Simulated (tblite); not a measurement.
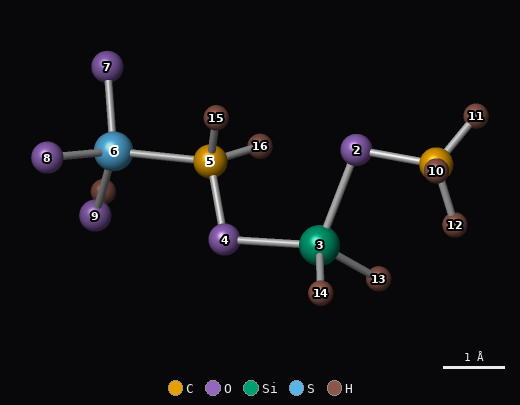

This is the input geometry for a relaxation of C$_{2}$H$_{8}$O$_{5}$SSi. Style: ball-and-stick. Shown at a tilt.

The calculation used tblite, GFN2-xTB geometry optimisation, gas phase.

```xyz
17

C     3.1211    0.3984   -0.3008
O     1.8407    0.4803    0.2961
Si    1.0671   -1.0072   -0.1420
O    -0.5476   -1.0475    0.4173
C    -1.0164    0.2550    0.6629
S    -2.6698    0.2806    1.2439
O    -3.0678    1.7220    1.4135
O    -2.7826   -0.3465    2.6282
O    -3.7630   -0.4150    0.2060
H     3.8410   -0.0133    0.4046
H     3.4059    1.3801   -0.6769
H     3.0333   -0.3513   -1.1348
H     1.1288   -1.0407   -1.6176
H     1.8750   -2.0903    0.4174
H    -0.3567    0.7063    1.4349
H    -0.8674    0.8615   -0.2538
H    -4.2485    0.2397   -0.3593
```

Where does the relaxation end?

Answer. After 284 geometry steps the energy has fallen by 207.8 kJ/mol. The atom that moves furthest after the best rigid fit is O4 (2.29 Å). Largest moves by element: O 2.29 Å, H 1.90 Å, C 1.22 Å, Si 0.96 Å, S 0.60 Å. Among the contacts that change: Si3–S6 4.189 → 3.070 Å, O2–Si3 1.733 → 1.614 Å, S6–O8 1.524 → 1.421 Å, Si3–O4 1.709 → 1.628 Å. Bond angles that change, for instance: C1–O2–Si3 104.3° → 125.3°, O2–Si3–O4 111.1° → 94.5°, Si3–O4–C5 110.5° → 125.2°. Among other motions, groups turn about Si3–O4 by about 155°, O4–C5 by about 140°, C1–O2 by about 40°. The run took 1.6 s on 1 thread of AMD EPYC 9B45, with other jobs on the host.

Final geometry:

```xyz
17

C     3.2266   -0.3747   -0.4067
O     2.1182    0.3330    0.0453
Si    0.5915   -0.1888   -0.0098
O    -0.0332    1.1734    0.6276
C    -1.3450    1.4236    0.7871
S    -2.2073   -0.0973    1.2496
O    -3.6066    0.1688    1.4129
O    -1.5206   -0.7901    2.2825
O    -2.0749   -0.9349   -0.1269
H     3.3101   -1.3368    0.1020
H     4.1175    0.2197   -0.2052
H     3.1499   -0.5618   -1.4800
H     0.1539   -0.3523   -1.4026
H     0.4266   -1.4115    0.7564
H    -1.5194    2.1350    1.5970
H    -1.8441    1.7542   -0.1286
H    -2.9502   -1.1474   -0.4610
```

The end point in the same view:

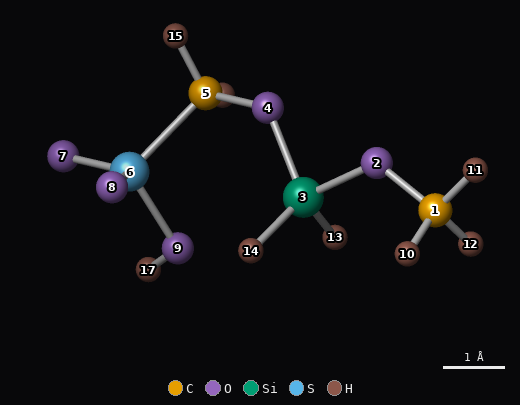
